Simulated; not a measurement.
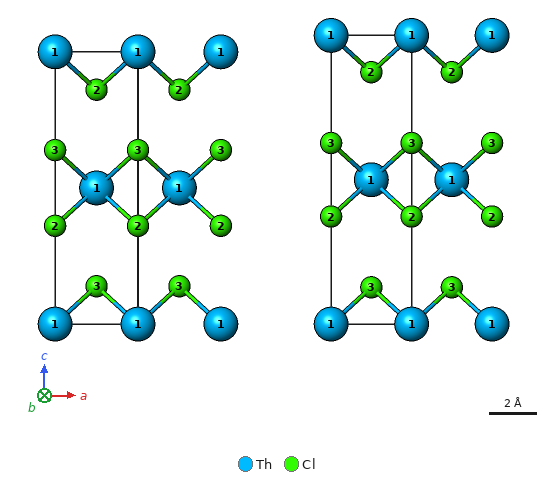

Two geometries of crystalline ThCl2 (built on the MoSi2 type), drawn at one scale. One is the start of a relaxation, the other its converged end. A ball-and-stick model of the conventional cell (2 times the calculation's cell), repeated 2 × 1 × 1 with one cell outlined, seen along the b axis. Lengths and directions refer to the drawn axes.

Computed with an electronic-structure code, DFT PBEsol, scalar-relativistic, plane waves, PAW. Set-up: plane-wave cutoff 420 eV; k-point mesh 12 × 12 × 12; occupations gaussian; smearing width 0.05 eV; no spin polarisation; cell relaxed at fixed volume; force threshold 0.04 eV/Å; at most 40 steps.

> Which of the two is the end point?

The right one is the relaxed one. Case: volume 25.513 Å^3/atom. The largest moves relative to the cell, 0.15 Å, are those of Cl2 and Cl3. Cl2 goes along +c. Th stays in place. The drawn cell changes at constant volume: a = b 3.599 → 3.495 Å (−2.9 %), c 11.820 → 12.533 Å (+6.0 %). Among the contacts that change: Th1–Th1 3.599 → 3.495 Å, Th1–Cl2 3.029 → 2.942 Å. The space group stays I4/mmm (No. 139). After 2 accepted moves (3 points after the start) the energy has fallen by 36.3 meV per atom. The largest force component goes from 0.48 to 0.011 eV/Å. The pressure goes from −5.69 to −0.67 GPa. The SCF was repeated once at an unchanged geometry on a basis and grid sized afresh for the cell, which shifted the energy by 0.1 meV per atom at most.

Time and hardware: the PBEsol fixed-volume relaxation behind this (3 atoms in its input) needed 16 s (wall time) on 4 threads (processor not recorded). The program was a development build.
